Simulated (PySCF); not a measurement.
C₃H₁₀OSi₂: NMR shielding calculation

- system: C₃H₁₀OSi₂
- method: GIAO KT3/pcSseg-1 NMR shielding, non-relativistic, gas phase (PySCF 2.14.0)

Some settings of this run were made unusual or wrong on purpose. The geometry comes from this level: GFN2-xTB. Figures and captions count atoms from 1; the log counts them from 0 in places.

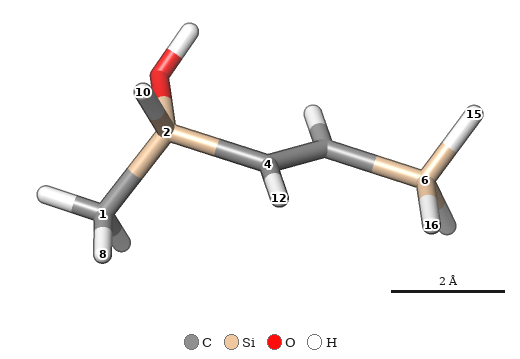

*The structure (stick view, seen at a tilt; atoms are numbered from 1 in the order of the input).*

Bond lengths as drawn: C–C 1.33 Å, C–H 1.08 to 1.09 Å, C–Si 1.88 to 1.89 Å, H–O 0.95 Å, H–Si 1.46 to 1.47 Å and O–Si 1.63 Å.

Input file:
```
{"job": {"kind": "nmr", "xc": "KT3", "basis": "pcSseg-1", "pop": true, "grid": 0, "scf": {"max_cycle": 89}}, "charge": 0, "multiplicity": 1}
C     -2.535102    -0.939359    -0.525124
Si    -1.500854     0.296426     0.469514
O     -1.692809     1.708315    -0.326120
C      0.313088    -0.224297     0.530955
C      1.316893     0.411960    -0.071599
Si     3.125271    -0.101175    -0.036716
H     -3.571191    -0.621121    -0.576195
H     -2.511178    -1.922982    -0.067447
H     -2.168534    -1.035888    -1.542821
H     -1.991508     0.434517     1.849353
H     -1.204917     2.487514    -0.076296
H      0.550156    -1.118272     1.095949
H      1.078026     1.304652    -0.642488
H      3.585023    -0.356158    -1.405532
H      3.919057     0.992494     0.535615
H      3.280981    -1.307683     0.777541
```

The first line tells a small driver script what to run in PySCF; the rest is the geometry in Å.

Run on 1 CPU thread, shared host.

Run as:
```bash
OMP_NUM_THREADS=1 python <driver script> task.json out
```

The program's output:
```
final grid: 13792 points
cycle   1  E = -781.8029586779  dE =  3.500e-01  |g| = 9.714e-01  |ddm| = 3.567e+00
cycle   2  E = -781.2731589871  dE =  5.298e-01  |g| = 1.821e+00  |ddm| = 3.069e+00
cycle   3  E = -781.9883595438  dE = -7.152e-01  |g| = 2.295e-01  |ddm| = 2.555e+00
cycle   4  E = -781.9984983554  dE = -1.014e-02  |g| = 1.121e-01  |ddm| = 3.255e-01
cycle   5  E = -782.0013357176  dE = -2.837e-03  |g| = 4.293e-02  |ddm| = 1.336e-01
cycle   6  E = -782.0017814705  dE = -4.458e-04  |g| = 1.784e-02  |ddm| = 4.816e-02
cycle   7  E = -782.0018724030  dE = -9.093e-05  |g| = 2.788e-03  |ddm| = 1.934e-02
cycle   8  E = -782.0018743212  dE = -1.918e-06  |g| = 1.012e-03  |ddm| = 4.161e-03
cycle   9  E = -782.0018745781  dE = -2.570e-07  |g| = 3.008e-04  |ddm| = 1.221e-03
cycle  10  E = -782.0018746036  dE = -2.545e-08  |g| = 5.257e-05  |ddm| = 3.787e-04
cycle  11  E = -782.0018746043  dE = -7.642e-10  |g| = 1.667e-05  |ddm| = 9.233e-05
converged SCF energy = -782.0018746043

GIAO shielding tensors (ppm)
atom      isotropic    diamagn.    paramagn.     s11        s22        s33       span
  0 C      185.969     253.132     -67.163    177.757    187.766    192.383     14.626
  1 Si     380.557     883.505    -502.948    333.107    379.125    429.439     96.332
  2 O      313.513     388.673     -75.161    284.686    307.072    348.779     64.093
  3 C       36.280     262.889    -226.609    -78.856     34.143    153.552    232.408
  4 C       52.504     258.995    -206.491    -57.387     35.783    179.115    236.502
  5 Si     433.965     882.877    -448.912    385.181    435.920    480.795     95.614
  6 H       31.219      28.033       3.186     27.126     28.571     37.961     10.835
  7 H       31.839      30.951       0.888     27.807     29.200     38.511     10.704
  8 H       31.442      32.438      -0.997     27.705     29.409     37.211      9.507
  9 H       26.479      29.729      -3.249     23.573     24.458     31.407      7.833
 10 H       30.708      32.972      -2.264     22.401     25.649     44.072     21.671
 11 H       24.898      35.264     -10.366     21.039     25.075     28.580      7.540
 12 H       25.224      35.565     -10.342     21.759     24.173     29.740      7.982
 13 H       27.535      29.163      -1.627     24.714     25.783     32.108      7.394
 14 H       27.547      28.775      -1.228     24.683     25.808     32.149      7.467
 15 H       27.896      29.619      -1.723     25.089     26.877     31.724      6.635
```

Outcome:

| quantity | value |
| --- | --- |
| outcome | converged |
| total energy | −782.001875 hartree |
| HOMO | −6.74 eV |
| LUMO | −1.59 eV |
| dipole moment | 0.59 D |
| isotropic shielding, C | 36.3 to 186.0 ppm |
| isotropic shielding, Si | 380.6 to 434.0 ppm |
| isotropic shielding, O | 313.5 ppm |
| isotropic shielding, H | 24.9 to 31.8 ppm |
| wall time | 15 s |
| peak memory | 0.7 GiB |

Some settings of this run were drawn to be unusual or wrong; see grid = 0. It converged; results that depend on the unusual settings are not reference values.

Hardware: one thread of Intel Xeon Platinum 8488C. The machine was shared with other jobs.
